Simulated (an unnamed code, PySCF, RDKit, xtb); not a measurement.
# Which structure has the formula BeCSO?

Only the formula BeCSO is given. Aim: find the structure of lowest free energy at 298.15 K, then its properties.

The funnel: GFN2-xTB relaxations, single points with a density functional, relaxations at B3LYP-D4/def2-TZVP, harmonic vibrations, and a last energy at a higher level. All values are calculated.

8 further runs of the same task are left out: 8 set aside as unsound or not needed.

### 1 Possible bonding patterns

A program enumerates the bonding patterns with one Lewis structure each (two rings at most, one unusual centre or charged pair), with their diastereomers. O–O, O–halogen and N–halogen bonds and N–N–N chains are not drawn. That gives 5 candidates.

| label | SMILES | spin |
| --- | --- | --- |
| c139 | [Be]1[C]O[S]1 | singlet |
| c539 | O=[C]1[Be][S]1 | singlet |
| c559 | [O]1[Be-]2[S+]=[C]12 | singlet |
| c812 | [Be]1[C]O[S]1 | triplet |
| c950 | S=[C]1[Be][O]1 | singlet |

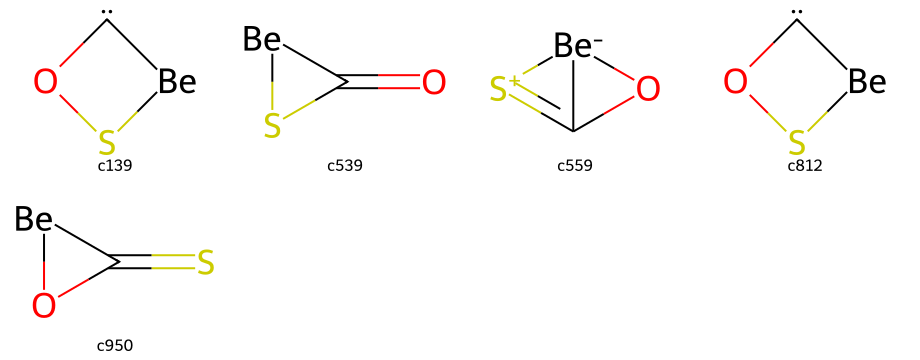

Structural formulas of the candidates.

Candidates are built by distance geometry, with a force field where one applies, in up to four conformers (letters a to d). 10 starts with atoms placed at random are added, to find patterns that the rules miss.

### 2 First filter: tight binding

All 16 starts are relaxed the same way. One of them, c420 (atoms placed at random), in full:

The input, start.xyz:

```xyz
4
c420
C     -0.956200    -0.591550     0.180260
Be     0.925020     1.091640    -0.203650
O      0.253830    -1.365080    -0.259320
S      0.382940    -0.205260     1.469910
```

The run is started by

```console
$ xtb start.xyz --gfn 2 --opt
```

What it wrote, shortened:

```text
* xtb version 6.7.1
[...]
          :  # basis functions                  22          :
[...]
          :  # electrons                        18          :
[...]
          :  Hamiltonian                  GFN2-xTB          :
[...]
          :  net charge                          0          :
          :  unpaired electrons                  0          :
[...]
   *** convergence criteria satisfied after 105 iterations ***
[...]
   *** GEOMETRY OPTIMIZATION CONVERGED AFTER 18 ITERATIONS ***
[...]
   *** convergence criteria satisfied after 3 iterations ***
[...]
         ::                     SUMMARY                     ::
         :::::::::::::::::::::::::::::::::::::::::::::::::::::
         :: total energy             -10.070099372619 Eh    ::
         :: gradient norm              0.000349550472 Eh/a0 ::
         :: HOMO-LUMO gap              1.662289864090 eV    ::
         ::.................................................::
         :: SCC energy               -10.128813689872 Eh    ::
         :: -> isotropic ES           -0.011879334476 Eh    ::
         :: -> anisotropic ES          0.000095923337 Eh    ::
         :: -> anisotropic XC         -0.005667057073 Eh    ::
         :: -> dispersion             -0.001834763252 Eh    ::
         :: repulsion energy           0.058714317253 Eh    ::
         :: add. restraining           0.000000000000 Eh    ::
         :: total charge               0.000000000000 e     ::
         :::::::::::::::::::::::::::::::::::::::::::::::::::::
[...]
         9        2.0000           -0.3830318             -10.4228 (HOMO)
        10                         -0.3219437              -8.7605 (LUMO)
[...]
     #   Z          covCN         q      C6AA      α(0)
     1   6          2.623     0.060    26.641     8.442
     2   4          2.357     0.547    13.253     8.404
     3   8          1.624    -0.328    19.517     5.963
     4  16          1.850    -0.280   153.129    20.828
[...]
     #   Z sym  total        # sym  WBO       # sym  WBO       # sym  WBO
 ---------------------------------------------------------------------------
     1   6      3.237 --     3      1.477     4      1.348     2      0.412
     2   4      1.961 --     4      0.825     3      0.724     1      0.412
     3   8      2.384 --     1      1.477     2      0.724     4      0.184
     4  16      2.357 --     1      1.348     2      0.825     3      0.184
 ---------------------------------------------------------------------------
[...]
molecular dipole:
                 x           y           z       tot (Debye)
 q only:        0.763       0.688      -0.542
   full:        0.531       0.434      -0.474       2.118
molecular quadrupole (traceless):
[...]
          | TOTAL ENERGY              -10.070099372619 Eh   |
          | GRADIENT NORM               0.000349550472 Eh/α |
          | HOMO-LUMO GAP               1.662289864090 eV   |
           -------------------------------------------------
[...]
```

### 3 Distinct minima at GFN2-xTB

16 of the 16 relaxations converged; 7 ended on a minimum already found. 9 distinct structures remain:

| label | start | SMILES after | spin | energy (kcal/mol) | note |
| --- | --- | --- | --- | --- | --- |
| c539a | drawn and random | [O][C][Be][S] ‡ | singlet | 0.0 | bonds changed |
| c433 | random and drawn | [Be]1[O][C][S]1 ‡ | singlet | 4.1 |  |
| c139a | drawn and random | [S][Be]1[C][O]1 ‡ | singlet | 8.2 | bonds changed |
| c950a | drawn | S=[C]1[Be][O]1 | singlet | 9.1 |  |
| c404 | random | [O][Be]1[C][S]1 ‡ | singlet | 28.7 |  |
| c812a | drawn | [S][Be]1[C][O]1 ‡ | triplet | 43.4 | bonds changed |
| c812b | drawn | [C][O][Be][S] ‡ | triplet | 47.9 | bonds changed |
| c547 | random | [C]1[Be]2[O][S]12 ‡ | singlet | 48.1 |  |
| c731 | random | [Be]12[C]3[O]1[S]23 ‡ | singlet | 57.5 |  |

‡ marks the bonded skeleton alone, with all bonds drawn single: no Lewis structure was assigned that passes a check against the bond lengths.

GFN2-xTB has no spin polarisation, so it can't rank spin states and is rough for open shells.

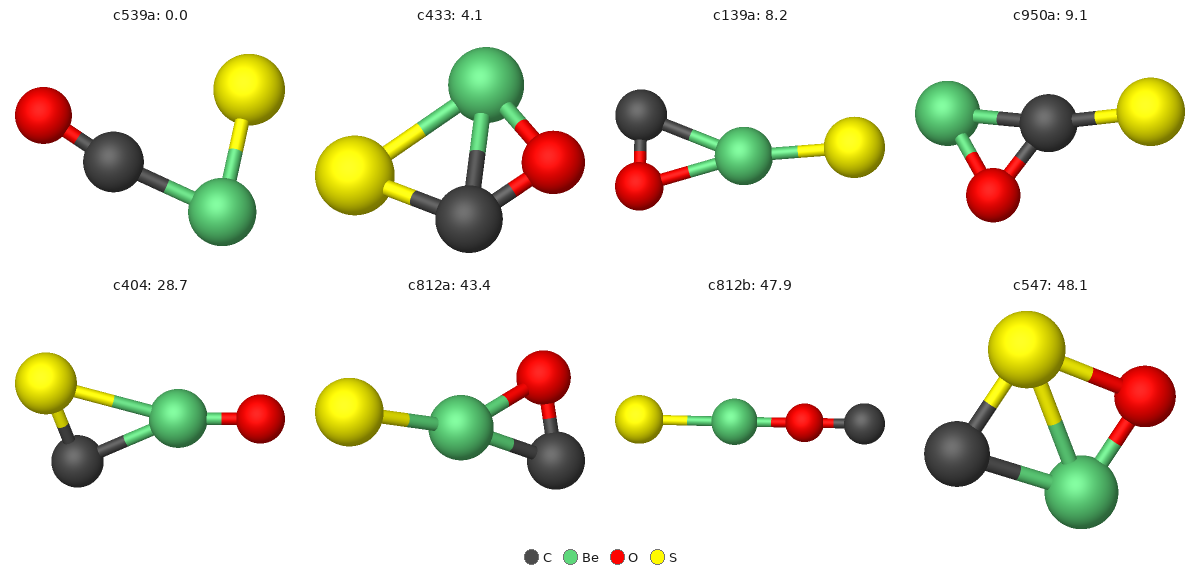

The 8 lowest minima that did not fall apart, with their GFN2-xTB energies in kcal/mol.

### 4 Single points on the low minima

A choice of the minima (the low ones first, few conformers of a pattern, up to a cap) and the lowest that fell apart get a single point at r2SCAN-D4/def2-SVP on the tight-binding geometry, and one at HF/STO-3G for comparison. The lowest singlets are also tried as triplets at the same geometry (label ending in t). The first, c539a:

The input, input.yaml:

```yaml
crystal:
  periodic: [false, false, false]
  atoms:
    - {symbol: C, position_ang: [0.550192, 0.319566, -0.701890]}
    - {symbol: Be, position_ang: [0.163236, 0.651593, -2.270596]}
    - {symbol: O, position_ang: [0.676755, -0.040121, 0.390795]}
    - {symbol: S, position_ang: [-1.079159, -0.667920, -1.894227]}
basis:
  gaussian: {orbitals: def2-SVP}
magnetization: {spin_polarized: false, initial_magnetization: 0}
hamiltonian: {xc: {name: r2SCAN}, dispersion: d4}
scf: {lower_state_search: off}
```

The run is started by

```console
$ dft run input.yaml --threads 2 --pin off --max-ram 4350MiB --events-out events.jsonl --progress --plain --runs-dir runs
```

What it wrote, shortened:

```text
Warning: RAYON_NUM_THREADS=2 ignored (pool sized by the plan → 2); use --threads N
Functional definition: r2SCAN
  name "r2SCAN"
[...]
640 factors; their error is unknown
[...]
mean field -14311.22913584 eV, -525.9279702428 hartree, gradient 4.4e-6 eV, S^2 0.000000; 0 other end points of the search recorded, 0 dependent functions left out
reference -14311.22914616 eV, -525.9279706220 hartree; 17, 17 occupied and 38, 38 virtual orbitals, 640 factors
Total energy: -14311.24709229 eV, -525.9286301302 hartree
Checks for a lower state left out: stability, starts, cluster_reference, orbital_swaps, neighbouring_geometries, increment
```

Run time: 0.81 s. Hardware: 2 threads of Arm Neoverse V1, shared host.

Relative energies in kcal/mol, each column from its lowest structure that stays in one piece:

| label | SMILES | spin | GFN2-xTB | HF/STO-3G | r2SCAN-D4/def2-SVP |
| --- | --- | --- | --- | --- | --- |
| c539a | [O][C][Be][S] ‡ | singlet | 0.0 | 28.9 | 0.0 |
| c139a | [S][Be]1[C][O]1 ‡ | singlet | 8.2 | 25.2 | 19.6 |
| c433 | [Be]1[O][C][S]1 ‡ | singlet | 4.1 | 31.2 | 21.8 |
| c950a | S=[C]1[Be][O]1 | singlet | 9.1 | 62.8 | 29.5 |
| c812a | [S][Be]1[C][O]1 ‡ | triplet | 43.4 | 0.0 | 34.9 |
| c539at | [O][C][Be][S] ‡ | triplet | – | – | 46.4 |
| c812b | [C][O][Be][S] ‡ | triplet | 47.9 | 2.1 | 47.5 |
| c433t | [Be]1[O][C][S]1 ‡ | triplet | – | – | 48.2 |
| c404 | [O][Be]1[C][S]1 ‡ | singlet | 28.7 | 78.7 | 65.3 |

‡ marks the bonded skeleton alone, with all bonds drawn single: no Lewis structure was assigned that passes a check against the bond lengths.

### 5 Refinement at B3LYP-D4/def2-TZVP

3 candidates are relaxed at B3LYP-D4/def2-TZVP (chosen among the lowest in one piece). The first, c539a:

input.yaml, as its differences from that of step 4:

```diff
@@ -8,5 +8,10 @@
 basis:
-  gaussian: {orbitals: def2-SVP}
-magnetization: {spin_polarized: false, initial_magnetization: 0}
-hamiltonian: {xc: {name: r2SCAN}, dispersion: d4}
-scf: {lower_state_search: off}
+  gaussian:
+    orbitals: def2-TZVP
+hamiltonian:
+  xc: {name: B3LYP}
+  dispersion: d4
+scf:
+  lower_state_search: "off"
+relax:
+  f_tol: 0.003
```

The run is started by

```console
$ dft run input.yaml --threads 2 --pin off --max-ram 4350MiB --events-out events.jsonl --progress --plain --runs-dir runs
```

What it wrote, shortened:

```text
Warning: RAYON_NUM_THREADS=2 ignored (pool sized by the plan → 2); use --threads N
[...]
Functional definition: B3LYP
  name "B3LYP"
[...]
743 factors; their error is unknown
[...]
mean field -14322.28673196 eV, -526.3343294048 hartree, gradient 6.0e-7 eV, S^2 0.000000; 0 other end points of the search recorded, 0 dependent functions left out
[...]
reference -14322.28694570 eV, -526.3343372598 hartree; 17, 17 occupied and 101, 101 virtual orbitals, 743 factors
relax step   1: F+E_penalty+E_count = -14322.42484625 eV  Δ(F+E_penalty+E_count) = +0.000e0 eV  max|allowed force component| = 1.085e0 eV/Å  Δτ_max = 0.0000 Å  (21 SCF iters, accepted)
[...]
relax step   4: F+E_penalty+E_count = -14322.83188048 eV  Δ(F+E_penalty+E_count) = -9.540e-2 eV  max|allowed force component| = 1.811e0 eV/Å  Δτ_max = 0.1977 Å  (28 SCF iters, accepted)
[...]
relax step  12: F+E_penalty+E_count = -14323.00107193 eV  Δ(F+E_penalty+E_count) = -1.210e-5 eV  max|allowed force component| = 3.358e-3 eV/Å  Δτ_max = 0.0043 Å  (24 SCF iters, accepted)
[...]
relax step  13: F+E_penalty+E_count = -14323.00107606 eV  Δ(F+E_penalty+E_count) = -4.134e-6 eV  max|allowed force component| = 1.634e-3 eV/Å  Δτ_max = 0.0049 Å  (24 SCF iters, accepted)
Total energy: -14323.00128271 eV, -526.3605886605 hartree
Atom 0 at     0.669918     0.269152    -0.330119 Å, force     0.000417     0.000071     0.000666 eV/Å
Atom 1 at    -0.329497    -0.074168    -1.661186 Å, force     0.000361     0.000179     0.000358 eV/Å
Atom 2 at     1.332016     0.496598     0.551633 Å, force    -0.001199    -0.000378    -0.001634 eV/Å
Atom 3 at    -1.361412    -0.428463    -3.036245 Å, force     0.000421     0.000129     0.000609 eV/Å
Dipole moment:     0.640847     0.220052     0.853860 e Å
Checks for a lower state left out: stability, starts, cluster_reference, orbital_swaps, neighbouring_geometries, increment
```

Run time: 16 s. Hardware: 2 threads of Arm Neoverse V1, shared host.

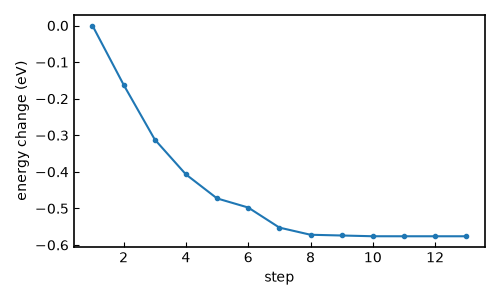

Energy along the run, all evaluated steps.

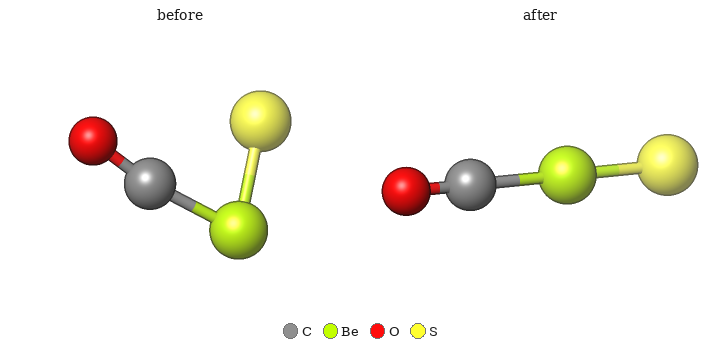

Before and after, at one scale.

After the run. Bond lengths: C1–Be2 1.700 Å, C1–O3 1.126 Å, Be2–S4 1.755 Å. Angles: C1–Be2–S4 180.0°, Be2–C1–O3 180.0°.

### 6 The relaxed candidates

| label | spin | r2SCAN-D4/def2-SVP (kcal/mol) | B3LYP-D4/def2-TZVP, relaxed (kcal/mol) | time | note |
| --- | --- | --- | --- | --- | --- |
| c539a | singlet | 0.0 | 0.0 | 16 s |  |
| c139a | singlet | 19.6 | 24.3 | 24 s | rearranged to [Be]1[O][C][S]1 ‡ |
| c433 | singlet | 21.8 | 24.3 | 13 s | same minimum as c139a |

‡ marks the bonded skeleton alone, with all bonds drawn single: no Lewis structure was assigned that passes a check against the bond lengths.

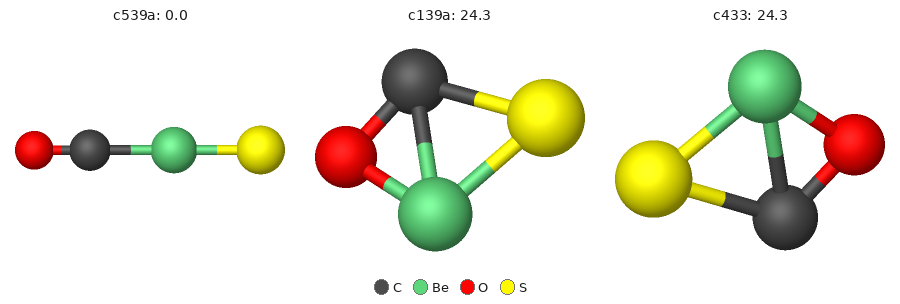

The relaxed structures, with energies at B3LYP-D4/def2-TZVP in kcal/mol.

### 7 Are they minima? Harmonic frequencies

The lowest few in one piece go on as finalists. Harmonic vibrations at B3LYP-D4/def2-TZVP test each finalist and give the zero-point energy and the thermal terms. The first, c539a:

The input, input.yaml:

```yaml
crystal:
  periodic: [false, false, false]
  atoms:
    - {symbol: C, position_ang: [0.000000, 0.000000, -1.007133]}
    - {symbol: Be, position_ang: [0.000000, 0.000000, 0.692408]}
    - {symbol: O, position_ang: [0.000000, 0.000000, -2.133007]}
    - {symbol: S, position_ang: [0.000000, 0.000000, 2.447731]}
basis:
  gaussian: {orbitals: def2-TZVP}
hamiltonian: {xc: {name: B3LYP}, dispersion: d4}
phonons: {}
scf: {lower_state_search: "off"}
```

The run is started by

```console
$ dft run input.yaml --threads 2 --pin off --max-ram 4350MiB --events-out events.jsonl --progress --plain --runs-dir runs
```

What it wrote, shortened:

```text
Warning: RAYON_NUM_THREADS=2 ignored (pool sized by the plan → 2); use --threads N
Functional definition: B3LYP
  name "B3LYP"
[...]
743 factors; their error is unknown
[...]
mean field -14322.89677627 eV, -526.3567481197 hartree, gradient 3.3e-6 eV, S^2 0.000000; 0 other end points of the search recorded, 0 dependent functions left out
[...]
reference -14322.89698286 eV, -526.3567557119 hartree; 17, 17 occupied and 101, 101 virtual orbitals, 743 factors
[...]
743 factors; their error is unknown
mean field -14322.89676020 eV, -526.3567475293 hartree, gradient 1.2e-6 eV, S^2 0.000000; 0 other end points of the search recorded, 0 dependent functions left out
[...]
reference -14322.89696679 eV, -526.3567551215 hartree; 17, 17 occupied and 101, 101 virtual orbitals, 743 factors
[...]
743 factors; their error is unknown
[...]
743 factors; their error is unknown
mean field -14322.89663288 eV, -526.3567428504 hartree, gradient 2.9e-6 eV, S^2 0.000000; 0 other end points of the search recorded, 0 dependent functions left out
[...]
reference -14322.89683945 eV, -526.3567504418 hartree; 17, 17 occupied and 101, 101 virtual orbitals, 743 factors
Total energy: -14323.00128187 eV, -526.3605886298 hartree
Atom 0 at     0.000000     0.000000    -1.007133 Å, force    -0.000000     0.000000    -0.000774 eV/Å
Atom 1 at     0.000000     0.000000     0.692408 Å, force    -0.000000    -0.000000    -0.000558 eV/Å
Atom 2 at     0.000000     0.000000    -2.133007 Å, force     0.000000    -0.000000     0.002066 eV/Å
Atom 3 at     0.000000     0.000000     2.447731 Å, force     0.000000     0.000000    -0.000734 eV/Å
Dipole moment:     0.000000    -0.000000    -1.090040 e Å
Vibrations: 65.77 65.77 392.16 433.54 433.54 1165.46 2208.79 cm⁻¹, zero-point energy 0.295393 eV
Checks for a lower state left out: stability, starts, cluster_reference, orbital_swaps, neighbouring_geometries, increment
```

Wall time 25 s (2 threads of Arm Neoverse V1, shared host).

### 8 Thermal terms of the finalists

At 298.15 K and 1 atm, ideal gas, rigid rotor and harmonic oscillator:

| label | SMILES | spin | point group | lowest mode (cm⁻¹) | zero-point (kcal/mol) | G − E (kcal/mol) |
| --- | --- | --- | --- | --- | --- | --- |
| c539a | [O][C][Be][S] ‡ | singlet | C∞v | 66 | 6.8 | -9.8 |
| c139a | [Be]1[O][C][S]1 ‡ | singlet | Cs | 265 | 6.1 | -10.4 |

‡ marks the bonded skeleton alone, with all bonds drawn single: no Lewis structure was assigned that passes a check against the bond lengths.

### 9 Last filter: a higher level

Each finalist gets a single point at CCSD(T)/def2-TZVPP.

c539a, CCSD(T)/def2-TZVPP:

input.yaml, as its differences from that of step 7:

```diff
@@ -8,5 +8,3 @@
 basis:
-  gaussian: {orbitals: def2-TZVP}
-hamiltonian: {xc: {name: B3LYP}, dispersion: d4}
-phonons: {}
-scf: {lower_state_search: "off"}
+  gaussian: {orbitals: def2-TZVPP}
+correlation: {method: ccsd_t, frozen_orbitals: {O: 1, Be: 0, C: 1, S: 5}}
```

The run is started by

```console
$ dft run input.yaml --threads 2 --pin off --max-ram 4350MiB --events-out events.jsonl --progress --plain --runs-dir runs
```

What it wrote, shortened:

```text
Warning: RAYON_NUM_THREADS=2 ignored (pool sized by the plan → 2); use --threads N
Functional definition: HF
  name "HF"
[...]
800 factors; integrals over basis functions are off by at most 1.3e-3 eV
[...]
mean field -14284.91726495 eV, -524.9610268223 hartree, gradient 1.1e-6 eV, S^2 0.000000; 0 other end points of the search recorded, 0 dependent functions left out
7 core orbitals not correlated: weight in the atoms' cores, before any rotation towards them, 1.000 or more for the frozen orbitals, at most 0.000 for the correlated occupied ones
reference -14284.91726495 eV, -524.9610268223 hartree; 10, 10 occupied and 106, 106 virtual orbitals, 800 factors
second order -16.43444799 eV of doubles, -0.00000000 eV of singles
cycle   1  -16.16064295 eV  change    2.7e-1 eV  update   1.6e-1
[...]
cycle  12  -16.85458177 eV  change    6.0e-6 eV  update   9.5e-6
perturbative correction -0.92845489 eV, -0.0341200879 hartree
Total energy: -14302.70030162 eV, -525.6145413660 hartree
```

Run time: 3.3 s. Hardware: 2 threads of Arm Neoverse V1, shared host; peak memory 0.4 GiB.

### 10 c139a at CCSD(T)/def2-TZVPP

The input, input.yaml:

```yaml
crystal:
  periodic: [false, false, false]
  atoms:
    - {symbol: C, position_ang: [-0.665537, -0.392042, 0.165027]}
    - {symbol: Be, position_ang: [0.809272, 0.737686, 0.578790]}
    - {symbol: O, position_ang: [-0.493081, 0.308363, 1.238402]}
    - {symbol: S, position_ang: [0.779511, -0.174016, -1.031266]}
basis:
  gaussian:
    orbitals: def2-TZVPP
correlation:
  method: ccsd_t
  frozen_orbitals: {O: 1, Be: 0, C: 1, S: 5}
```

The run is started by

```console
$ dft run input.yaml --threads 2 --pin off --max-ram 4350MiB --events-out events.jsonl --progress --plain --runs-dir runs
```

What it wrote, shortened:

```text
Warning: RAYON_NUM_THREADS=2 ignored (pool sized by the plan → 2); use --threads N
Functional definition: HF
  name "HF"
[...]
804 factors; integrals over basis functions are off by at most 5.5e-4 eV
[...]
mean field -14283.75562179 eV, -524.9183372234 hartree, gradient 1.8e-6 eV, S^2 0.000000; 0 other end points of the search recorded, 0 dependent functions left out; unrestricted orbitals would lower it
7 core orbitals not correlated: weight in the atoms' cores, before any rotation towards them, 1.000 or more for the frozen orbitals, at most 0.000 for the correlated occupied ones
reference -14283.75562179 eV, -524.9183372234 hartree; 10, 10 occupied and 106, 106 virtual orbitals, 804 factors
second order -16.53121954 eV of doubles, -0.00000000 eV of singles
cycle   1  -16.40357630 eV  change    1.3e-1 eV  update   1.3e-1
[...]
cycle  13  -17.05430472 eV  change    2.9e-6 eV  update   5.2e-6
perturbative correction -0.93241564 eV, -0.0342656427 hartree
Total energy: -14301.74234214 eV, -525.5793370046 hartree
```

It took 9 s on 2 threads of Arm Neoverse V1, shared host; peak memory 0.57 GiB.

For c139a the log finds that unrestricted Hartree-Fock orbitals lie lower, a sign to watch the closed-shell reference there.

### 11 Free energies and the winner

Energies in kcal/mol from c539a; G adds the thermal terms to the CCSD(T)/def2-TZVPP energy.

| label | SMILES | spin | B3LYP-D4/def2-TZVP | HF/def2-TZVPP | MP2/def2-TZVPP | CCSD(T)/def2-TZVPP | G | share at equilibrium | T1 |
| --- | --- | --- | --- | --- | --- | --- | --- | --- | --- |
| c539a | [O][C][Be][S] ‡ | singlet | 0.0 | 0.0 | 0.0 | 0.0 | 0.0 | 100.0 % | 0.026 |
| c139a | [Be]1[O][C][S]1 ‡ | singlet | 24.3 | 26.8 | 24.6 | 22.1 | 21.5 | < 0.1 % | 0.026 |

‡ marks the bonded skeleton alone, with all bonds drawn single: no Lewis structure was assigned that passes a check against the bond lengths.

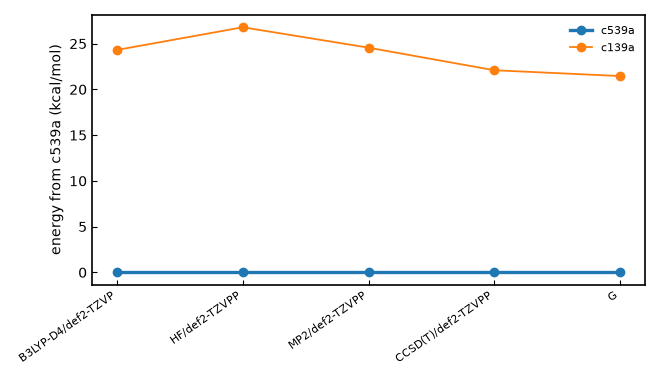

The finalists at each level, measured from c539a.

Lowest found: c539a, `[O][C][Be][S]` ‡, a singlet of point group C∞v. Bond lengths: C1–Be2 1.700 Å, C1–O3 1.126 Å, Be2–S4 1.755 Å. Angles: C1–Be2–S4 180.0°, Be2–C1–O3 180.0°.

```xyz
4

C     0.0000    0.0000   -1.0071
Be    0.0000    0.0000    0.6924
O     0.0000    0.0000   -2.1330
S     0.0000    0.0000    2.4477
```

‡ marks the bonded skeleton alone, with all bonds drawn single: no Lewis structure was assigned that passes a check against the bond lengths.

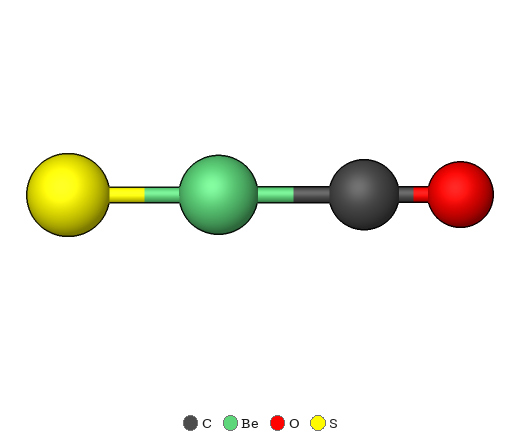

The lowest structure found, seen from a chosen angle (carbon dark grey, beryllium green, oxygen red, sulfur yellow).

(Continued in part 2 of 2.)
